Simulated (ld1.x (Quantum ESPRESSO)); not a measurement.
# Pseudopotential generation for Pa

System: protactinium (Pa, Z = 91), core [Xe] 4f14 5d10, reference valence 5f2 6s2 6p6 6d1 7s2 7p0, valence charge 13.
Method: TM potential, LDA (PZ), fully relativistic, made with ld1.x (Quantum ESPRESSO) 7.5.

### Input file
```
 &input
   title='Pa', zed=91., rel=2, dft='PZ', iswitch=3,
   config='[Rn] 5f2 6d1 7s2 7p0', rel_dist='average',
   nld=7, rlderiv=2.85, eminld=-5.0, emaxld=5.0, deld=0.02
 /
 &inputp
   pseudotype=2, tm=.true., lloc=-2, rcloc=2.50,
   nlcc=.true., new_core_ps=.true.,
   file_pseudopw='Pa.UPF', file_wfcaegen='ae.wfc', file_wfcncgen='nc.wfc', file_beta='beta', file_chi='chi'
 /
4
6S  1  0   2.00   0.00  2.05  2.05  0.0
6P  2  1   6.00   0.00  2.15  2.15  0.0
6D  3  2   1.00   0.00  2.60  2.60  0.0
5F  4  3   2.00   0.00  1.60  1.60  0.0
 &test
   configts(1)='5f2 6s2 6p6 6d1 7s2 7p0'
 /
```

Hardware: 1 CPU thread, shared host.

Run as:
```bash
ld1.x < Pa.in > Pa.out
```

### Output
```
     Program LD1 v.7.5
 classical turning point too close to mesh           7           0          -1
 classical turning point too close to mesh           7           1           1
 classical turning point too close to mesh           7           1          -2
 state nlj           5           3   2.5000000000000000       not converged
 state nlj           5           3   3.5000000000000000       not converged
     --------------------------- All-electron run ----------------------------

     Pa
     dirac relativistic calculation

     atomic number is 91.00
     dft =PZ   lsd =0 sic =0 latt =0  beta=0.20 tr2=1.0E-14
     Exchange-correlation= PZ
                           (   1   1   0   0   0   0   0)
     mesh =1291 r(mesh) = 100.90107 a.u. xmin = -7.00 dx = 0.01250
     1 Ry =  13.60569312 eV, c = 137.03599908

     n l j   nl                  e(Ry)          e(Ha)          e(eV)
     Spin orbit split results
     1 0 0.5 1S 1( 2.00)     -8284.0445     -4142.0222   -112710.1669
     2 0 0.5 2S 1( 2.00)     -1540.7379      -770.3689    -20962.8064
     2 1 0.5 2P 1( 2.00)     -1485.2162      -742.6081    -20207.3957
     2 1 1.5 2P 1( 4.00)     -1218.8691      -609.4345    -16583.5588
     3 0 0.5 3S 1( 2.00)      -387.3602      -193.6801     -5270.3046
     3 1 0.5 3P 1( 2.00)      -362.1469      -181.0734     -4927.2596
     3 1 1.5 3P 1( 4.00)      -300.9655      -150.4828     -4094.8448
     4 0 0.5 4S 1( 2.00)       -97.8659       -48.9330     -1331.5337
     4 1 0.5 4P 1( 2.00)       -86.5617       -43.2808     -1177.7317
     4 1 1.5 4P 1( 4.00)       -70.6827       -35.3414      -961.6876
     3 2 1.5 3D 1( 4.00)      -260.8611      -130.4306     -3549.1962
     3 2 2.5 3D 1( 6.00)      -248.3738      -124.1869     -3379.2982
     5 0 0.5 5S 1( 2.00)       -21.5616       -10.7808      -293.3600
     5 1 0.5 5P 1( 2.00)       -17.2100        -8.6050      -234.1539
     5 1 1.5 5P 1( 4.00)       -13.4902        -6.7451      -183.5441
     4 2 1.5 4D 1( 4.00)       -52.6246       -26.3123      -715.9947
     4 2 2.5 4D 1( 6.00)       -49.6967       -24.8484      -676.1582
     6 0 0.5 6S 1( 2.00)        -3.3554        -1.6777       -45.6528
     5 2 1.5 5D 1( 4.00)        -7.1377        -3.5688       -97.1134
     5 2 2.5 5D 1( 6.00)        -6.5903        -3.2952       -89.6659
     4 3 2.5 4F 1( 6.00)       -25.9620       -12.9810      -353.2308
     4 3 3.5 4F 1( 8.00)       -25.2071       -12.6036      -342.9604
     6 1 0.5 6P 1( 2.00)        -2.1098        -1.0549       -28.7051
     6 1 1.5 6P 1( 4.00)        -1.5037        -0.7518       -20.4585
     5 3 2.5 5F 1( 0.86)        -0.2052        -0.1026        -2.7922
     5 3 3.5 5F 1( 1.14)        -0.1538        -0.0769        -2.0932
     6 2 1.5 6D 1( 0.40)        -0.2060        -0.1030        -2.8028
     6 2 2.5 6D 1( 0.60)        -0.1717        -0.0858        -2.3358
     7 0 0.5 7S 1( 2.00)        -0.3182        -0.1591        -4.3289
     7 1 0.5 7P 1( 0.00)        -0.1245        -0.0622        -1.6934
     7 1 1.5 7P 1( 0.00)        -0.0814        -0.0407        -1.1079
     Averaged results
     1 0     1S 1( 2.00)     -8284.0445     -4142.0222   -112710.1669
     2 0     2S 1( 2.00)     -1540.7379      -770.3689    -20962.8064
     2 1     2P 1( 6.00)     -1307.6515      -653.8257    -17791.5044
     3 0     3S 1( 2.00)      -387.3602      -193.6801     -5270.3046
     3 1     3P 1( 6.00)      -321.3593      -160.6797     -4372.3164
     4 0     4S 1( 2.00)       -97.8659       -48.9330     -1331.5337
     4 1     4P 1( 6.00)       -75.9757       -37.9879     -1033.7023
     3 2     3D 1(10.00)      -253.3687      -126.6844     -3447.2574
     5 0     5S 1( 2.00)       -21.5616       -10.7808      -293.3600
     5 1     5P 1( 6.00)       -14.7302        -7.3651      -200.4140
     4 2     4D 1(10.00)       -50.8679       -25.4339      -692.0928
     6 0     6S 1( 2.00)        -3.3554        -1.6777       -45.6528
     5 2     5D 1(10.00)        -6.8093        -3.4046       -92.6449
     4 3     4F 1(14.00)       -25.5306       -12.7653      -347.3620
     6 1     6P 1( 6.00)        -1.7057        -0.8529       -23.2074
     5 3     5F 1( 2.00)        -0.1759        -0.0879        -2.3928
     6 2     6D 1( 1.00)        -0.1854        -0.0927        -2.5226
     7 0     7S 1( 2.00)        -0.3182        -0.1591        -4.3289
     7 1     7P 1( 0.00)        -0.0958        -0.0479        -1.3031

     final scf error:  3.7E-15 reached in  36 iterations

     Etot =  -54576.466179 Ry,  -27288.233090 Ha, -742550.650574 eV

     Ekin =   66563.337238 Ry,   33281.668619 Ha,  905640.339704 eV
     Encl = -140637.091082 Ry,  -70318.545541 Ha,-1913465.102974 eV
     Eh   =   20407.760296 Ry,   10203.880148 Ha,  277661.723919 eV
     Exc  =    -910.472632 Ry,    -455.236316 Ha,  -12387.611222 eV

     normalization and overlap integrals

     s(1S/1S) =  1.000000  <r> =   0.0139  <r2> =    0.0003  r(max) =   0.0082
     s(2S/2S) =  1.000000  <r> =   0.0575  <r2> =    0.0040  r(max) =   0.0492
     s(2P/2P) =  1.000000  <r> =   0.0466  <r2> =    0.0028  r(max) =   0.0360
     s(2P/2P) =  1.000000  <r> =   0.0567  <r2> =    0.0039  r(max) =   0.0440
     s(3S/3S) =  1.000000  <r> =   0.1496  <r2> =    0.0258  r(max) =   0.1390
     s(3P/3P) =  1.000000  <r> =   0.1407  <r2> =    0.0232  r(max) =   0.1289
     s(3P/3P) =  1.000000  <r> =   0.1589  <r2> =    0.0293  r(max) =   0.1461
     s(4S/4S) =  1.000000  <r> =   0.3258  <r2> =    0.1200  r(max) =   0.3093
     s(4P/4P) =  1.000000  <r> =   0.3243  <r2> =    0.1199  r(max) =   0.3055
     s(4P/4P) =  1.000000  <r> =   0.3608  <r2> =    0.1479  r(max) =   0.3419
     s(3D/3D) =  1.000000  <r> =   0.1370  <r2> =    0.0220  r(max) =   0.1138
     s(3D/3D) =  1.000000  <r> =   0.1424  <r2> =    0.0237  r(max) =   0.1181
     s(5S/5S) =  1.000000  <r> =   0.6822  <r2> =    0.5205  r(max) =   0.6467
     s(5P/5P) =  1.000000  <r> =   0.7111  <r2> =    0.5681  r(max) =   0.6631
     s(5P/5P) =  1.000000  <r> =   0.7910  <r2> =    0.7026  r(max) =   0.7420
     s(4D/4D) =  1.000000  <r> =   0.3581  <r2> =    0.1478  r(max) =   0.3293
     s(4D/4D) =  1.000000  <r> =   0.3691  <r2> =    0.1568  r(max) =   0.3376
     s(6S/6S) =  1.000000  <r> =   1.5103  <r2> =    2.5489  r(max) =   1.3863
     s(5D/5D) =  1.000000  <r> =   0.8915  <r2> =    0.9034  r(max) =   0.7998
     s(5D/5D) =  1.000000  <r> =   0.9203  <r2> =    0.9626  r(max) =   0.8304
     s(4F/4F) =  1.000000  <r> =   0.3597  <r2> =    0.1519  r(max) =   0.2870
     s(4F/4F) =  1.000000  <r> =   0.3652  <r2> =    0.1564  r(max) =   0.2942
     s(6P/6P) =  1.000000  <r> =   1.6949  <r2> =    3.2318  r(max) =   1.5131
     s(6P/6P) =  1.000000  <r> =   1.9380  <r2> =    4.2353  r(max) =   1.7145
     s(5F/5F) =  1.000000  <r> =   1.5905  <r2> =    3.2547  r(max) =   1.1070
     s(5F/5F) =  1.000000  <r> =   1.6584  <r2> =    3.5911  r(max) =   1.1209
     s(6D/6D) =  1.000000  <r> =   3.2049  <r2> =   12.2510  r(max) =   2.4028
     s(6D/6D) =  1.000000  <r> =   3.4156  <r2> =   13.9661  r(max) =   2.5578
     s(7S/7S) =  1.000000  <r> =   4.1063  <r2> =   19.0423  r(max) =   3.5400
     s(7P/7P) =  1.000000  <r> =   5.3846  <r2> =   33.1280  r(max) =   4.4890
     s(7P/7P) =  1.000000  <r> =   6.2654  <r2> =   44.9137  r(max) =   5.2155

     ------------------------ End of All-electron run ------------------------

     --------------------- Generating NC pseudopotential ---------------------

      Generating local potential from pseudized AE potential:
      Matching radius rcloc =   2.5000
      Enforcing V''(0)=0 (lloc=-2)

      Local pseudo, rcloc= 2.495 Estimated cut-off energy=     5.18 Ry

      Computing core charge for nlcc:

       r > 1.19 : true rho core
      Core charge pseudized with two Bessel functions
      Integrated core pseudo-charge :  27.87

     Fully relativistic calculation: |psi|^2

     Wfc 6S LC norm =  0.99972208 SC norm =  0.00027778 missing  0.00000014

     Wfc 6P LC norm =  0.99977980 SC norm =  0.00022002 missing  0.00000017

     Wfc 6P LC norm =  0.99983084 SC norm =  0.00016789 missing  0.00000127

     Wfc 6D LC norm =  0.99993859 SC norm =  0.00006123 missing  0.00000018

     Wfc 6D LC norm =  0.99994620 SC norm =  0.00004781 missing  0.00000599

     Wfc 5F LC norm =  0.99973986 SC norm =  0.00026012 missing  0.00000002

     Wfc 5F LC norm =  0.99975465 SC norm =  0.00024353 missing  0.00000182

      Wfc   6S  rcut= 2.042  Using Troullier-Martins method

      Wfc   6P  rcut= 2.147  Using Troullier-Martins method

      Wfc   6P  rcut= 2.147  Using Troullier-Martins method

      Wfc   6D  rcut= 2.623  Using Troullier-Martins method

      Wfc   6D  rcut= 2.623  Using Troullier-Martins method

      Wfc   5F  rcut= 1.591  Using Troullier-Martins method

      Wfc   5F  rcut= 1.591  Using Troullier-Martins method

     ------------------- End of pseudopotential generation -------------------

 classical turning point too close to mesh           7           0          -1
 classical turning point too close to mesh           7           1           1
 classical turning point too close to mesh           7           1          -2
 state nlj           5           3   2.5000000000000000       not converged
 state nlj           5           3   3.5000000000000000       not converged
     --------------------------- All-electron run ----------------------------

     Pa
     dirac relativistic calculation

     atomic number is 91.00
     dft =PZ   lsd =0 sic =0 latt =0  beta=0.20 tr2=1.0E-14
     Exchange-correlation= PZ
                           (   1   1   0   0   0   0   0)
     mesh =1291 r(mesh) = 100.90107 a.u. xmin = -7.00 dx = 0.01250
     1 Ry =  13.60569312 eV, c = 137.03599908

     n l j   nl                  e(Ry)          e(Ha)          e(eV)
     Spin orbit split results
     1 0 0.5 1S 1( 2.00)     -8284.0445     -4142.0222   -112710.1669
     2 0 0.5 2S 1( 2.00)     -1540.7379      -770.3689    -20962.8064
     2 1 0.5 2P 1( 2.00)     -1485.2162      -742.6081    -20207.3957
     2 1 1.5 2P 1( 4.00)     -1218.8691      -609.4345    -16583.5588
     3 0 0.5 3S 1( 2.00)      -387.3602      -193.6801     -5270.3046
     3 1 0.5 3P 1( 2.00)      -362.1469      -181.0734     -4927.2596
     3 1 1.5 3P 1( 4.00)      -300.9655      -150.4828     -4094.8448
     4 0 0.5 4S 1( 2.00)       -97.8659       -48.9330     -1331.5337
     4 1 0.5 4P 1( 2.00)       -86.5617       -43.2808     -1177.7317
     4 1 1.5 4P 1( 4.00)       -70.6827       -35.3414      -961.6876
     3 2 1.5 3D 1( 4.00)      -260.8611      -130.4306     -3549.1962
     3 2 2.5 3D 1( 6.00)      -248.3738      -124.1869     -3379.2982
     5 0 0.5 5S 1( 2.00)       -21.5616       -10.7808      -293.3600
     5 1 0.5 5P 1( 2.00)       -17.2100        -8.6050      -234.1539
     5 1 1.5 5P 1( 4.00)       -13.4902        -6.7451      -183.5441
     4 2 1.5 4D 1( 4.00)       -52.6246       -26.3123      -715.9947
     4 2 2.5 4D 1( 6.00)       -49.6967       -24.8484      -676.1582
     6 0 0.5 6S 1( 2.00)        -3.3554        -1.6777       -45.6528
     5 2 1.5 5D 1( 4.00)        -7.1377        -3.5688       -97.1134
     5 2 2.5 5D 1( 6.00)        -6.5903        -3.2952       -89.6659
     4 3 2.5 4F 1( 6.00)       -25.9620       -12.9810      -353.2308
     4 3 3.5 4F 1( 8.00)       -25.2071       -12.6036      -342.9604
     6 1 0.5 6P 1( 2.00)        -2.1098        -1.0549       -28.7051
     6 1 1.5 6P 1( 4.00)        -1.5037        -0.7518       -20.4585
     5 3 2.5 5F 1( 0.86)        -0.2052        -0.1026        -2.7922
     5 3 3.5 5F 1( 1.14)        -0.1538        -0.0769        -2.0932
     6 2 1.5 6D 1( 0.40)        -0.2060        -0.1030        -2.8028
     6 2 2.5 6D 1( 0.60)        -0.1717        -0.0858        -2.3358
     7 0 0.5 7S 1( 2.00)        -0.3182        -0.1591        -4.3289
     7 1 0.5 7P 1( 0.00)        -0.1245        -0.0622        -1.6934
     7 1 1.5 7P 1( 0.00)        -0.0814        -0.0407        -1.1079
     Averaged results
     1 0     1S 1( 2.00)     -8284.0445     -4142.0222   -112710.1669
     2 0     2S 1( 2.00)     -1540.7379      -770.3689    -20962.8064
     2 1     2P 1( 6.00)     -1307.6515      -653.8257    -17791.5044
     3 0     3S 1( 2.00)      -387.3602      -193.6801     -5270.3046
     3 1     3P 1( 6.00)      -321.3593      -160.6797     -4372.3164
     4 0     4S 1( 2.00)       -97.8659       -48.9330     -1331.5337
     4 1     4P 1( 6.00)       -75.9757       -37.9879     -1033.7023
     3 2     3D 1(10.00)      -253.3687      -126.6844     -3447.2574
     5 0     5S 1( 2.00)       -21.5616       -10.7808      -293.3600
     5 1     5P 1( 6.00)       -14.7302        -7.3651      -200.4140
     4 2     4D 1(10.00)       -50.8679       -25.4339      -692.0928
     6 0     6S 1( 2.00)        -3.3554        -1.6777       -45.6528
     5 2     5D 1(10.00)        -6.8093        -3.4046       -92.6449
     4 3     4F 1(14.00)       -25.5306       -12.7653      -347.3620
     6 1     6P 1( 6.00)        -1.7057        -0.8529       -23.2074
     5 3     5F 1( 2.00)        -0.1759        -0.0879        -2.3928
     6 2     6D 1( 1.00)        -0.1854        -0.0927        -2.5226
     7 0     7S 1( 2.00)        -0.3182        -0.1591        -4.3289
     7 1     7P 1( 0.00)        -0.0958        -0.0479        -1.3031

     final scf error:  3.7E-15 reached in  36 iterations

     Etot =  -54576.466179 Ry,  -27288.233090 Ha, -742550.650574 eV

     Ekin =   66563.337238 Ry,   33281.668619 Ha,  905640.339704 eV
     Encl = -140637.091082 Ry,  -70318.545541 Ha,-1913465.102974 eV
     Eh   =   20407.760296 Ry,   10203.880148 Ha,  277661.723919 eV
     Exc  =    -910.472632 Ry,    -455.236316 Ha,  -12387.611222 eV

     normalization and overlap integrals

     s(1S/1S) =  1.000000  <r> =   0.0139  <r2> =    0.0003  r(max) =   0.0082
     s(2S/2S) =  1.000000  <r> =   0.0575  <r2> =    0.0040  r(max) =   0.0492
     s(2P/2P) =  1.000000  <r> =   0.0466  <r2> =    0.0028  r(max) =   0.0360
     s(2P/2P) =  1.000000  <r> =   0.0567  <r2> =    0.0039  r(max) =   0.0440
     s(3S/3S) =  1.000000  <r> =   0.1496  <r2> =    0.0258  r(max) =   0.1390
     s(3P/3P) =  1.000000  <r> =   0.1407  <r2> =    0.0232  r(max) =   0.1289
     s(3P/3P) =  1.000000  <r> =   0.1589  <r2> =    0.0293  r(max) =   0.1461
     s(4S/4S) =  1.000000  <r> =   0.3258  <r2> =    0.1200  r(max) =   0.3093
     s(4P/4P) =  1.000000  <r> =   0.3243  <r2> =    0.1199  r(max) =   0.3055
     s(4P/4P) =  1.000000  <r> =   0.3608  <r2> =    0.1479  r(max) =   0.3419
     s(3D/3D) =  1.000000  <r> =   0.1370  <r2> =    0.0220  r(max) =   0.1138
     s(3D/3D) =  1.000000  <r> =   0.1424  <r2> =    0.0237  r(max) =   0.1181
     s(5S/5S) =  1.000000  <r> =   0.6822  <r2> =    0.5205  r(max) =   0.6467
     s(5P/5P) =  1.000000  <r> =   0.7111  <r2> =    0.5681  r(max) =   0.6631
     s(5P/5P) =  1.000000  <r> =   0.7910  <r2> =    0.7026  r(max) =   0.7420
     s(4D/4D) =  1.000000  <r> =   0.3581  <r2> =    0.1478  r(max) =   0.3293
     s(4D/4D) =  1.000000  <r> =   0.3691  <r2> =    0.1568  r(max) =   0.3376
     s(6S/6S) =  1.000000  <r> =   1.5103  <r2> =    2.5489  r(max) =   1.3863
     s(5D/5D) =  1.000000  <r> =   0.8915  <r2> =    0.9034  r(max) =   0.7998
     s(5D/5D) =  1.000000  <r> =   0.9203  <r2> =    0.9626  r(max) =   0.8304
     s(4F/4F) =  1.000000  <r> =   0.3597  <r2> =    0.1519  r(max) =   0.2870
     s(4F/4F) =  1.000000  <r> =   0.3652  <r2> =    0.1564  r(max) =   0.2942
     s(6P/6P) =  1.000000  <r> =   1.6949  <r2> =    3.2318  r(max) =   1.5131
     s(6P/6P) =  1.000000  <r> =   1.9380  <r2> =    4.2353  r(max) =   1.7145
     s(5F/5F) =  1.000000  <r> =   1.5905  <r2> =    3.2547  r(max) =   1.1070
     s(5F/5F) =  1.000000  <r> =   1.6584  <r2> =    3.5911  r(max) =   1.1209
     s(6D/6D) =  1.000000  <r> =   3.2049  <r2> =   12.2510  r(max) =   2.4028
     s(6D/6D) =  1.000000  <r> =   3.4156  <r2> =   13.9661  r(max) =   2.5578
     s(7S/7S) =  1.000000  <r> =   4.1063  <r2> =   19.0423  r(max) =   3.5400
     s(7P/7P) =  1.000000  <r> =   5.3846  <r2> =   33.1280  r(max) =   4.4890
     s(7P/7P) =  1.000000  <r> =   6.2654  <r2> =   44.9137  r(max) =   5.2155

     ------------------------ End of All-electron run ------------------------

     Computing logarithmic derivative in   2.84456

       Warning: n=4, l=3 expected 0 nodes, found 1
       Setting wfc to zero for this iteration
       (This warning will only be printed once per wavefunction)

       Warning: n=1, l=0 expected 0 nodes, found 1
       Setting wfc to zero for this iteration
       (This warning will only be printed once per wavefunction)

       Warning: n=2, l=1 expected 0 nodes, found 1
       Setting wfc to zero for this iteration
       (This warning will only be printed once per wavefunction)

       Warning: n=2, l=0 expected 1 nodes, found 2
       Setting wfc to zero for this iteration
       (This warning will only be printed once per wavefunction)

       Warning: n=3, l=2 expected 0 nodes, found 1
       Setting wfc to zero for this iteration
       (This warning will only be printed once per wavefunction)

 %%%%%%%%%%%%%%%%%%%%%%%%%%%%%%%%%%%%%%%%%%%%%%%%%%%%%%%%%%%%%%%%%%%%%%%%%%%%%%
     Error in routine run_pseudo (1):
     Errors in PS-KS equation
 %%%%%%%%%%%%%%%%%%%%%%%%%%%%%%%%%%%%%%%%%%%%%%%%%%%%%%%%%%%%%%%%%%%%%%%%%%%%%%

     stopping ...
```

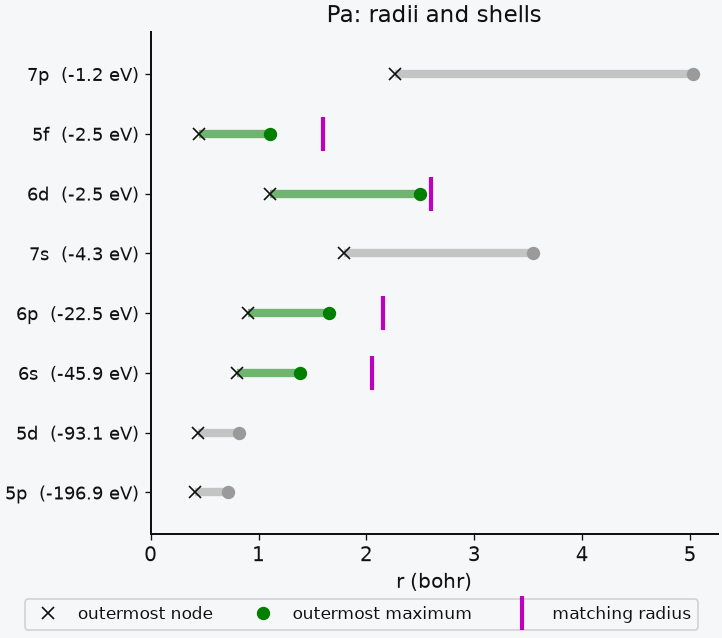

**Figure 1.** Outer shells of the all-electron reference atom: each bar runs from the outermost node (or the nucleus) to the outermost maximum of u(r); the tick is the radius chosen for the pseudo-wave. Shells without a tick have no pseudo-wave of their own. Levels, nodes and maxima are from ld1.x, scalar-relativistic.

- Radii against the shells: 6s: 2.05 bohr, outside the maximum; 6p: 2.15 bohr, outside the maximum; 6d: 2.60 bohr, outside the maximum; 5f: 1.60 bohr, outside the maximum.

### Outcome

- outcome: ended with an error
- wall time: 1.3 s

### Diagnosis

The generator stopped with the message “run_pseudo: Errors in PS-KS equation”. In words: the pseudo-atom solver did not find the valence states with the expected number of nodes, which is the usual sign of a ghost state.
